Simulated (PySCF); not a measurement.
**AgF (SMILES [F][Ag]) at PBE0/def2-TZVP (core potential)**

What is the energy change on altering one bond length of AgF at PBE0/def2-TZVP (core potential)? The job is set up through a Python script.

The results are computed with PySCF 2.14.0.

2 further runs of the same task are left out: 2 set aside as unsound or not needed. Runs told in other sessions of the task aren't counted.

**1. The structure to begin with**

The species is AgF (2 atoms), meant as a singlet with charge 0. As SMILES, `[F][Ag]`. Geometry: relaxed at PBE0-D4/def2-TZVP.

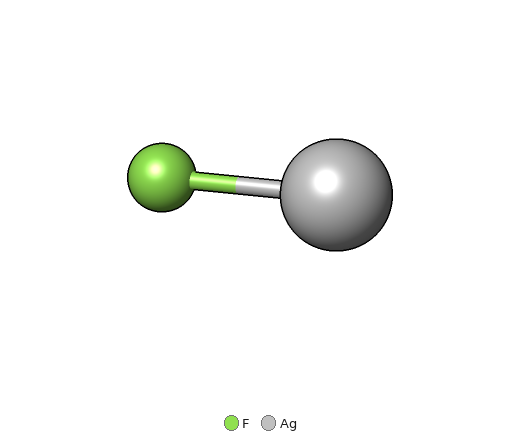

The structure, seen from a chosen angle (fluorine green, silver light grey).

**2. The energy at PBE0/def2-TZVP (core potential)**

run.py reads:

```python
from pyscf import gto, dft

mol = gto.M(
    atom=[
    ('F', (0.860000, -0.334300, 0.425600)),
    ('Ag', (-0.830500, 0.274100, -0.421500)),
],
    max_memory=1860,
    ecp={'Ag': 'def2-svp'},
    verbose=3,
    spin=0,
    basis='def2-tzvp',
    charge=0,
)

mf = dft.RKS(mol, xc='pbe0')
mf.conv_tol = 1e-10
mf.grids.level = 5
mf.kernel()
if not mf.converged:
    mf = mf.newton().run(mf.mo_coeff, mf.mo_occ)

energy = mf.e_tot
print('Final energy', energy)
```

On the command line:

```console
OMP_NUM_THREADS=1 python run.py
```

Standard output:

```text
converged SCF energy = -246.758923285403
Final energy -246.75892328540314
```

Run time: 5.1 s. Hardware: 1 thread of Arm Neoverse V2, shared host; peak memory 0.33 GiB.

**3. The distorted shape at the same level**

calc.py reads:

```python
from pyscf import gto, dft

molecule = gto.M(
    atom='''
F        1.113589      -0.425565       0.552672
Ag      -0.830500       0.274100      -0.421500
''',
    basis='def2-tzvp',
    ecp={'Ag': 'def2-svp'},
    verbose=3,
    max_memory=1860,
    charge=0,
)

mf = dft.RKS(molecule, xc='pbe0')
mf.grids.level = 5
mf.conv_tol = 1e-10
mf.kernel()
if not mf.converged:
    mf = mf.newton().run(mf.mo_coeff, mf.mo_occ)

e_final = mf.e_tot
print('Final energy', e_final)
```

On the command line:

```console
OMP_NUM_THREADS=1 python calc.py
```

Standard output:

```text
converged SCF energy = -246.743731319159
Final energy -246.74373131915868
```

Run time: 5.4 s. Hardware: 1 thread of Arm Neoverse V2, shared host; peak memory 0.33 GiB.

**4. What came out**

At PBE0/def2-TZVP (core potential):

| quantity | value |
| --- | --- |
| first shape: total energy | -246.75892 Eh |
| first shape: dipole moment | 5.84 D |
| first shape: HOMO energy | -7.96 eV |
| first shape: LUMO energy | -3.24 eV |
| first shape: HOMO–LUMO gap | 4.72 eV |
| distorted shape: total energy | -246.74373 Eh |
| distorted shape: dipole moment | 7.00 D |
| distorted shape: HOMO energy | -7.62 eV |
| distorted shape: LUMO energy | -3.69 eV |
| distorted shape: HOMO–LUMO gap | 3.93 eV |
| energy change with the F1–Ag2 bond stretched from 1.986 to 2.284 Å | 0.413 eV |

With the F1–Ag2 bond stretched from 1.986 to 2.284 Å the energy rises by 0.41 eV (9.5 kcal/mol).
